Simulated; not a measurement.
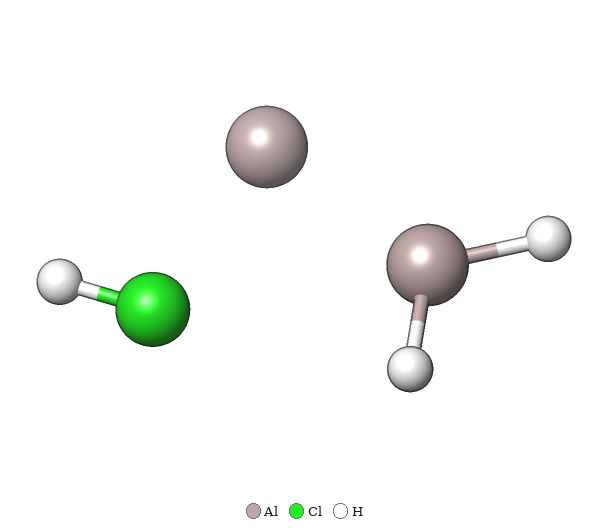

The computed structure is the end point of a PBE0-D4/def2-TZVP optimisation. No frequency run is at hand to confirm it as a minimum. Method: RKS PBE0-D4/def2-TZVPP.

### Give the HOMO energy (Kohn–Sham orbital) at this level.

−4.91 eV.

### What is the LUMO energy (Kohn–Sham orbital)?

−2.49 eV.

The PBE0-D4/def2-TZVPP run behind this (6 atoms in its input) needed 2.9 s on 2 threads of Intel Xeon Platinum 8259CL. The host was shared, and the program was a development build.
